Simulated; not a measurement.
How methods differ on AlNH2Cl (SMILES [NH2][Al][Cl])

AlNH2Cl: 5 atoms, total charge 0, spin state doublet. As SMILES, `[NH2][Al][Cl]`. Geometry: optimised at wB97X-V/def2-SVP. This is one conformer, not always the lowest.

Quantity: the adiabatic ionisation energy (to the singlet cation, shapes relaxed at wB97X-V/def2-SVP, no zero-point term), in eV. The values are calculated.

```
               level                    kind  program  value (eV)  less CCSD(T)/def2-TZVPP  CPU time (all runs)
      UHF/def2-TZVPP            Hartree–Fock  unnamed        7.00                    -0.22                 10 s
   USVWN5/def2-TZVPP                     LDA  unnamed        7.31                    +0.09                5.4 s
     UPBE/def2-TZVPP                     GGA  unnamed        7.31                    +0.09                9.1 s
 U-r2SCAN/def2-TZVPP                meta-GGA  unnamed        7.40                    +0.18                 17 s
 UPBE0-D4/def2-TZVPP           global hybrid  unnamed        7.36                    +0.14                 14 s
U-wB97M-V/def2-TZVPP  range-separated hybrid  unnamed        7.12                    -0.10                 42 s
  UB2PLYP/def2-TZVPP           double hybrid  unnamed        7.23                    +0.01                 20 s
     UMP2/def2-TZVPP     perturbation theory  unnamed        7.17                    -0.05                 12 s
 UCCSD(T)/def2-TZVPP   coupled cluster or CI  unnamed        7.22                     0.00              2.1 min
```

Differences are taken from UCCSD(T)/def2-TZVPP for orientation; it has basis-set and higher-order errors of its own. The values span 7.00 to 7.40 eV. CPU times are rough (shared hosts): they show what a rung costs within a factor of a few.

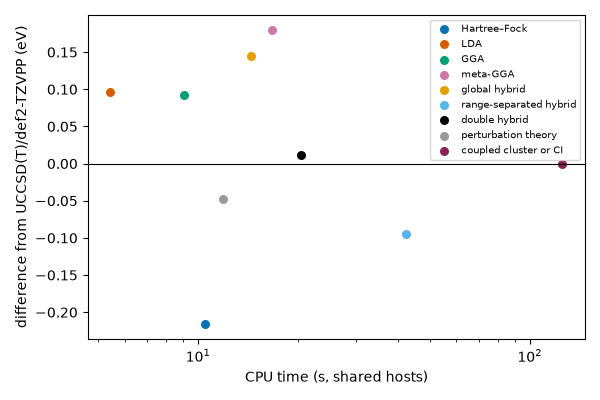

Difference from UCCSD(T)/def2-TZVPP against processor time, one point a level.

Timing: 18 timed runs behind this (inputs of 5 atoms) took 1.7 s to 1.7 min of wall time each (median 6.9 s), on one thread of AMD EPYC 7R13 (Zen 3). Launch command of the longest: `dft run job.yaml --threads 1 --pin off --max-ram 3480MiB --events-out events.jsonl --progress --plain --runs-dir runs`. The machines were shared, so the times are rough. The program was a development build.
